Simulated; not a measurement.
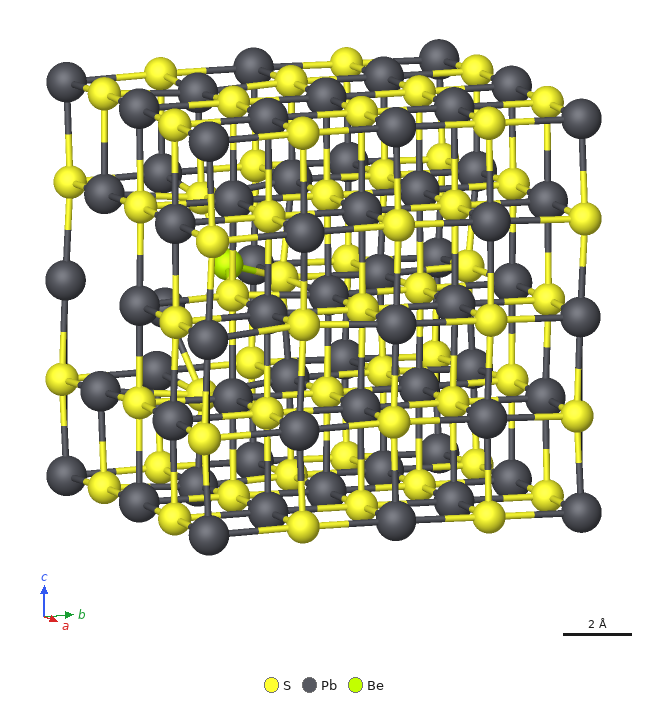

The structure as given in the input (ball-and-stick view of the cell of the calculation, seen slightly off an axis). An atom can appear more than once, as a periodic image.

**Run report: Pb32BeS32, single-point calculation (part 1 of 2)**

Pb32BeS32 (defect cell, 65 atoms in the cell), computed with DFT, HSE06, PAW, plane waves (unnamed code).

Input file
```yaml
crystal:
  lattice:
    - [11.800000, 0.000000, 0.000000]
    - [0.000000, 11.800000, 0.000000]
    - [0.000000, 0.000000, 11.800000]
  atoms:
    - { symbol: S, position: [0.249745, 0.005234, 0.001537] }
    - { symbol: S, position: [0.262551, 0.976043, 0.509984] }
    - { symbol: S, position: [0.254045, 0.505071, 0.004316] }
    - { symbol: S, position: [0.262204, 0.476647, 0.509753] }
    - { symbol: S, position: [0.749870, 0.002994, 0.997584] }
    - { symbol: S, position: [0.754147, 0.004964, 0.497406] }
    - { symbol: S, position: [0.753966, 0.502631, 0.001711] }
    - { symbol: S, position: [0.756618, 0.504683, 0.501783] }
    - { symbol: S, position: [0.005481, 0.249509, 0.001552] }
    - { symbol: S, position: [0.976261, 0.262314, 0.509987] }
    - { symbol: S, position: [0.003237, 0.749632, 0.997609] }
    - { symbol: S, position: [0.005209, 0.753915, 0.497429] }
    - { symbol: S, position: [0.505322, 0.253818, 0.004295] }
    - { symbol: S, position: [0.476881, 0.261972, 0.509746] }
    - { symbol: S, position: [0.502876, 0.753732, 0.001651] }
    - { symbol: S, position: [0.504932, 0.756377, 0.501723] }
    - { symbol: S, position: [0.990866, 0.990621, 0.238247] }
    - { symbol: S, position: [0.006510, 0.006302, 0.740517] }
    - { symbol: S, position: [0.006197, 0.492975, 0.253720] }
    - { symbol: S, position: [0.005164, 0.505819, 0.753210] }
    - { symbol: S, position: [0.493220, 0.005985, 0.253689] }
    - { symbol: S, position: [0.506033, 0.004957, 0.753178] }
    - { symbol: S, position: [0.505674, 0.505465, 0.252337] }
    - { symbol: S, position: [0.505643, 0.505446, 0.752890] }
    - { symbol: S, position: [0.262630, 0.262402, 0.223884] }
    - { symbol: S, position: [0.262133, 0.261920, 0.724532] }
    - { symbol: S, position: [0.249620, 0.753848, 0.252549] }
    - { symbol: S, position: [0.253966, 0.756150, 0.752225] }
    - { symbol: S, position: [0.754087, 0.249406, 0.252525] }
    - { symbol: S, position: [0.756349, 0.253728, 0.752200] }
    - { symbol: S, position: [0.749782, 0.749565, 0.250593] }
    - { symbol: S, position: [0.753899, 0.753665, 0.750220] }
    - { symbol: Pb, position: [0.999679, 0.999443, 0.993675] }
    - { symbol: Pb, position: [0.997601, 0.997368, 0.490216] }
    - { symbol: Pb, position: [0.003156, 0.500108, 0.001917] }
    - { symbol: Pb, position: [0.004084, 0.500323, 0.501556] }
    - { symbol: Pb, position: [0.500333, 0.002917, 0.001892] }
    - { symbol: Pb, position: [0.500548, 0.003839, 0.501530] }
    - { symbol: Pb, position: [0.503906, 0.503668, 0.001740] }
    - { symbol: Pb, position: [0.508455, 0.508217, 0.500382] }
    - { symbol: Pb, position: [0.254642, 0.254416, 0.990714] }
    - { symbol: Pb, position: [0.190670, 0.190451, 0.438422] }
    - { symbol: Pb, position: [0.251899, 0.754452, 0.001992] }
    - { symbol: Pb, position: [0.254441, 0.742860, 0.501953] }
    - { symbol: Pb, position: [0.754679, 0.251665, 0.001979] }
    - { symbol: Pb, position: [0.743075, 0.254209, 0.501933] }
    - { symbol: Pb, position: [0.752339, 0.752102, 0.999903] }
    - { symbol: Pb, position: [0.754417, 0.754177, 0.499447] }
    - { symbol: Pb, position: [0.242391, 0.997657, 0.245238] }
    - { symbol: Pb, position: [0.253965, 0.003698, 0.748140] }
    - { symbol: Pb, position: [0.253965, 0.500353, 0.251414] }
    - { symbol: Pb, position: [0.252970, 0.508140, 0.755852] }
    - { symbol: Pb, position: [0.746082, 0.999238, 0.247053] }
    - { symbol: Pb, position: [0.754388, 0.002729, 0.747884] }
    - { symbol: Pb, position: [0.754384, 0.499965, 0.250481] }
    - { symbol: Pb, position: [0.754285, 0.503483, 0.751274] }
    - { symbol: Pb, position: [0.997887, 0.242167, 0.245244] }
    - { symbol: Pb, position: [0.003922, 0.253738, 0.748140] }
    - { symbol: Pb, position: [0.999476, 0.745852, 0.247077] }
    - { symbol: Pb, position: [0.002969, 0.754161, 0.747905] }
    - { symbol: Pb, position: [0.500576, 0.253730, 0.251407] }
    - { symbol: Pb, position: [0.508359, 0.252733, 0.755846] }
    - { symbol: Pb, position: [0.500193, 0.754145, 0.250467] }
    - { symbol: Pb, position: [0.503719, 0.754051, 0.751262] }
    - { symbol: Be, position: [0.312215, 0.311983, 0.559872] }
  symmetry: { detect: false }
kpoints:
  mp_grid: { grid: [1, 1, 1], shift: [0.25, 0.25, 0.25] }
hamiltonian:
  xc: hse06
scf:
  occupations: { method: fermi_dirac, width: 0.01 }
output:
  forces: true
  eigenvalues: true
  populations: true
  eigenstates: { kpoints: [[0.25, 0.25, 0.25]], e_range: [-6.0, 6.0], localisation: true }
```

Hardware: 1 × NVIDIA H100 80GB HBM3, 4 threads of AMD EPYC, 45 GiB of memory available, shared host.

Command:
```bash
dft run in.yaml --threads 4 --pin off --max-ram 42750MiB --runs-dir r --events-out ev --progress --plain --backend cuda --devices 0, --max-vram 37GiB
```

Output
```
Pseudopotentials: kind: paw
Functional definition: HSE06
  parameter a = 0.25
  parameter omega = 0.11/bohr
  exchange = pbe_x - a*pbe_x_sr(omega) + a*exact_x_sr(omega)
  correlation = pbe_c
Crystal: 65 atoms, lattice volume = 1643.032 Å³
Basis set: ecut = 420 eV, 31967 PW (Γ), exchange–correlation on 160×160×160 points (8 copies of the dense FFT grid, shifted against one another)
Bands: 386, of which v1, the nominal top of the filled ones, is band 321 counted from 1 (320 counted from 0)
Symmetry: 1 space group operations
k-points: 1
Non-local potential: S, projectors of the file, l = 0: 2, l = 1: 2, l = 2: 2
Non-local potential: Pb, projectors of the file, l = 0: 2, l = 1: 2, l = 2: 2, l = 3: 2
Non-local potential: Be, projectors of the file, l = 0: 2, l = 1: 2, l = 2: 1
PAW form: soft (Blöchl's): semilocal exchange-correlation on the pseudo side does not see the compensation charge
PAW frozen core: S, regenerated for the run's functional, and the local potential with it (the file was generated under x = pbe(κ = 0.804, μ = 0.2195149727645171), c = pbe(β = 0.06672455060314922))
PAW frozen core: Pb, regenerated for the run's functional, and the local potential with it (the file was generated under x = pbe(κ = 0.804, μ = 0.2195149727645171), c = pbe(β = 0.06672455060314922))
PAW frozen core: Be, regenerated for the run's functional, and the local potential with it (the file was generated under x = pbe(κ = 0.804, μ = 0.2195149727645171), c = pbe(β = 0.06672455060314922))
PAW one-centre angular grid: S, 110 points (default); XC on 64 Gauss nodes
PAW one-centre angular grid: Pb, 590 points (default); XC on 64 Gauss nodes
PAW one-centre angular grid: Be, 110 points (default); XC on 64 Gauss nodes
Initial density: superposition of atomic densities (neutral atoms: chi_scale 0, normalization atom), corrected by the library's trained network
Initial wavefunctions: pseudopotential atomic-orbital guess
Functional: x = pbe(κ = 0.804, μ = 0.2195149727645171), c = pbe(β = 0.06672455060314922), warm-up for x = pbe(κ = 0.804, μ = 0.2195149727645171) + 0.25 (exact − pbe) at short range (hse, ω = 0.20786987370883472 Å⁻¹), c = pbe(β = 0.06672455060314922); HSE06 as pw.x's `hse` composes it (authors' and Libxc's form: `xc: wpbeh`)
SCF iter   1: F=—  HF=-409997.059114 eV  |F-HF|=—  |Δ(HF+E_count)|=         —  Δρ=2.32e-3  dr2=2.85e-1  ethr=1.77e-3  ⟨swp⟩=20.0  Hψ=1789  notcnv=3
preconditioner: auto → none  [insulator: Δε(μ)=0.706 eV  Ē_g=14.037 eV  σ=0.010 eV  W_gap=1.00  n_scr=364 (ndim 8)  ℏωp=23.2 eV  f_vac=0.000  D(μ)=0.00/eV (n_scr^D=0)]
SCF iter   2: F=—  HF=-409997.024319 eV  |F-HF|=—  |Δ(HF+E_count)|=   3.48e-2  Δρ=1.06e-3  dr2=7.62e-2  ethr=4.44e-5  ⟨swp⟩=20.0  Hψ=1275  notcnv=3  defer=6
SCF iter   3: F=—  HF=-409997.012221 eV  |F-HF|=—  |Δ(HF+E_count)|=   1.21e-2  Δρ=5.16e-4  dr2=8.73e-3  ethr=1.19e-5  ⟨swp⟩=9.0  Hψ=1063  notcnv=0  defer=5
SCF iter   4: F=—  HF=-409997.011842 eV  |F-HF|=—  |Δ(HF+E_count)|=   3.79e-4  Δρ=2.20e-4  dr2=9.85e-4  ethr=1.36e-6  ⟨swp⟩=11.0  Hψ=1085  notcnv=0  defer=17
iter 5 solved again at ethr=1.21e-8 eV; its pass at ethr=1.53e-7 eV (dr2=7.79e-5 eV) is discarded
SCF iter   5: F=—  HF=-409997.012007 eV  |F-HF|=—  |Δ(HF+E_count)|=   1.65e-4  Δρ=6.79e-5  dr2=8.21e-5  ethr=1.21e-8  ⟨swp⟩=7.0  Hψ=1865  notcnv=0  defer=6
SCF iter   6: F=-409997.012029 eV  HF=-409997.012037 eV  |F-HF|=7.46e-6  |Δ(HF+E_count)|=   2.97e-5  Δρ=2.06e-5  dr2=1.55e-5  ethr=1.21e-8  ⟨swp⟩=7.0  Hψ=901  notcnv=0  defer=6
SCF 1 stopped early in 6 iterations: F = -409997.012029 eV  dr2 = 1.55e-5
  greatest PAW one-centre occupation: 0.981 electrons in one spin orbital (limit 2), on the Pb atom at site 61 (counted from 0), in its partial waves of l = 2
Initial density: handed on by an earlier stage of this run
Initial wavefunctions: those handed on with the density
Functional: x = pbe(κ = 0.804, μ = 0.2195149727645171) + 0.25 (exact − pbe) at short range (hse, ω = 0.20786987370883472 Å⁻¹), c = pbe(β = 0.06672455060314922); HSE06 as pw.x's `hse` composes it (authors' and Libxc's form: `xc: wpbeh`)
Exchange kernel: α = 0.2500, screened, ω = 0.2079 Å⁻¹, Wigner–Seitz truncation, v(0) = 973.8252 eV·Å³, q-mesh 1×1×1, nearest image of the exchange supercell L = 11.80 Å, pair-density grid 54×54×54, without the augmentation charges, whose exchange is taken in its separable form (sized by the pseudopotential files, 80×80×80 at the most)
Frozen-core exchange: fock
SCF iter   1: F=—  HF=-410130.298957 eV  |F-HF|=—  |Δ(HF+E_count)|=         —  Δρ=5.64e-3  dr2=3.88e-1  ethr=2.42e-8  ⟨swp⟩=19.0  Hψ=2975  notcnv=0
preconditioner: auto → none  [insulator: Δε(μ)=0.987 eV  Ē_g=15.863 eV  σ=0.010 eV  W_gap=1.00  n_scr=364 (ndim 8)  ℏωp=23.2 eV  f_vac=0.000  D(μ)=0.00/eV (n_scr^D=0)]
SCF iter   2: F=—  HF=-410130.176954 eV  |F-HF|=—  |Δ(HF+E_count)|=   1.22e-1  Δρ=1.85e-3  dr2=7.03e-2  ethr=2.42e-8  ⟨swp⟩=7.0  Hψ=1893  notcnv=0
SCF iter   3: F=—  HF=-410130.345853 eV  |F-HF|=—  |Δ(HF+E_count)|=   1.69e-1  Δρ=1.33e-3  dr2=1.41e-1  ethr=2.42e-8  ⟨swp⟩=8.0  Hψ=2099  notcnv=0
SCF iter   4: F=—  HF=-410130.371234 eV  |F-HF|=—  |Δ(HF+E_count)|=   2.54e-2  Δρ=1.32e-3  dr2=2.96e-1  ethr=2.42e-8  ⟨swp⟩=12.0  Hψ=2215  notcnv=0  defer=1
SCF iter   5: F=—  HF=-410130.325584 eV  |F-HF|=—  |Δ(HF+E_count)|=   4.57e-2  Δρ=5.43e-4  dr2=4.82e-2  ethr=2.42e-8  ⟨swp⟩=7.0  Hψ=1875  notcnv=0
SCF iter   6: F=—  HF=-410130.317222 eV  |F-HF|=—  |Δ(HF+E_count)|=   8.36e-3  Δρ=1.28e-4  dr2=2.95e-3  ethr=2.42e-8  ⟨swp⟩=6.0  Hψ=1725  notcnv=0
SCF iter   7: F=—  HF=-410130.319933 eV  |F-HF|=—  |Δ(HF+E_count)|=   2.71e-3  Δρ=1.08e-4  dr2=4.80e-4  ethr=2.42e-8  ⟨swp⟩=6.0  Hψ=1423  notcnv=0
SCF iter   8: F=-410130.319815 eV  HF=-410130.319823 eV  |F-HF|=8.05e-6  |Δ(HF+E_count)|=   1.10e-4  Δρ=2.21e-5  dr2=5.00e-5  ethr=2.42e-8  ⟨swp⟩=5.0  Hψ=901  notcnv=0
SCF 2 stopped early in 8 iterations: F = -410130.319815 eV  dr2 = 5.00e-5
  Residual-converged pass: ⟨swp⟩=5.0  Hψ=1178  notcnv=0  max |occ|·‖R‖ = 6.5e-6 eV (tolerance 6.7e-6 eV)  dr2=4.87e-5  dr2_onsite=1.28e-6  max |Δocc| = 0.0e0
  greatest PAW one-centre occupation: 0.982 electrons in one spin orbital (limit 2), on the Pb atom at site 51 (counted from 0), in its partial waves of l = 2
hybrid outer 1: dexx = +1.726e-1 eV, tail = 5.22e-4 eV
SCF iter   1: F=—  HF=-410130.314046 eV  |F-HF|=—  |Δ(HF+E_count)|=         —  Δρ=4.71e-5  dr2=9.13e-5  ethr=4.06e-7  ⟨swp⟩=13.0  Hψ=940  notcnv=0
preconditioner: auto → none  [insulator: Δε(μ)=0.970 eV  Ē_g=15.835 eV  σ=0.010 eV  W_gap=1.00  n_scr=364 (ndim 8)  ℏωp=23.2 eV  f_vac=0.000  D(μ)=0.00/eV (n_scr^D=0)]
SCF iter   2: F=—  HF=-410130.314064 eV  |F-HF|=—  |Δ(HF+E_count)|=   1.86e-5  Δρ=1.51e-5  dr2=1.15e-5  ethr=1.24e-8  ⟨swp⟩=5.0  Hψ=1081  notcnv=0
SCF iter   3: F=—  HF=-410130.314072 eV  |F-HF|=—  |Δ(HF+E_count)|=   7.91e-6  Δρ=1.33e-5  dr2=7.18e-6  ethr=1.53e-9  ⟨swp⟩=8.0  Hψ=1084  notcnv=0  defer=11
SCF iter   4: F=—  HF=-410130.314071 eV  |F-HF|=—  |Δ(HF+E_count)|=   1.19e-6  Δρ=4.38e-6  dr2=3.72e-7  ethr=1.04e-9  ⟨swp⟩=7.0  Hψ=825  notcnv=0  defer=2
SCF iter   5: F=—  HF=-410130.314072 eV  |F-HF|=—  |Δ(HF+E_count)|=   7.02e-7  Δρ=3.08e-6  dr2=7.29e-7  ethr=4.66e-11  ⟨swp⟩=7.0  Hψ=1372  notcnv=0  defer=14
SCF iter   6: F=—  HF=-410130.314072 eV  |F-HF|=—  |Δ(HF+E_count)|=   1.40e-7  Δρ=1.20e-6  dr2=1.17e-7  ethr=4.66e-11  ⟨swp⟩=7.0  Hψ=836  notcnv=0  defer=3
SCF iter   7: F=-410130.314072 eV  HF=-410130.314072 eV  |F-HF|=4.31e-9  |Δ(HF+E_count)|=   7.68e-9  Δρ=3.43e-7  dr2=6.86e-9  ethr=1.69e-11  ⟨swp⟩=6.0  Hψ=866  notcnv=0  defer=1
SCF 3 converged in 7 iterations: F = -410130.314072 eV  dr2 = 6.86e-9
  Residual-converged pass: ⟨swp⟩=4.0  Hψ=1053  notcnv=0  max |occ|·‖R‖ = 2.1e-6 eV (tolerance 2.5e-6 eV)  dr2=1.11e-8  dr2_onsite=1.75e-10  max |Δocc| = 0.0e0
  greatest PAW one-centre occupation: 0.982 electrons in one spin orbital (limit 2), on the Pb atom at site 61 (counted from 0), in its partial waves of l = 2
hybrid outer 2: dexx = +8.980e-6 eV, tail = 1.34e-7 eV, Δε = 5.16e-3 eV (about 1.21e-4 eV left of the loop's levels), ΔF = 1.30e-2 eV/Å (tail 1.83e-3)
SCF iter   1: F=—  HF=-410130.314070 eV  |F-HF|=—  |Δ(HF+E_count)|=         —  Δρ=7.19e-7  dr2=1.97e-8  ethr=1.05e-10  ⟨swp⟩=20.0  Hψ=1231  notcnv=1
preconditioner: auto → none  [insulator: Δε(μ)=0.968 eV  Ē_g=15.836 eV  σ=0.010 eV  W_gap=1.00  n_scr=364 (ndim 8)  ℏωp=23.2 eV  f_vac=0.000  D(μ)=0.00/eV (n_scr^D=0)]
SCF iter   2: F=-410130.314070 eV  HF=-410130.314070 eV  |F-HF|=5.94e-9  |Δ(HF+E_count)|=   6.23e-9  Δρ=2.89e-7  dr2=7.20e-9  ethr=2.93e-12  ⟨swp⟩=5.0  Hψ=1013  notcnv=0
SCF 4 converged in 2 iterations: F = -410130.314070 eV  dr2 = 7.20e-9
  Residual-converged pass: ⟨swp⟩=4.0  Hψ=806  notcnv=0  max |occ|·‖R‖ = 2.1e-6 eV (tolerance 2.2e-6 eV)  dr2=7.77e-9  dr2_onsite=1.01e-10  max |Δocc| = 0.0e0
```

The HSE06 single point behind this (65 atoms in its input) took 64 s of wall time on one NVIDIA H100 GPU, with 4 threads of AMD EPYC 7R13. The machine was shared, so the time is rough. The unnamed code was a development build.
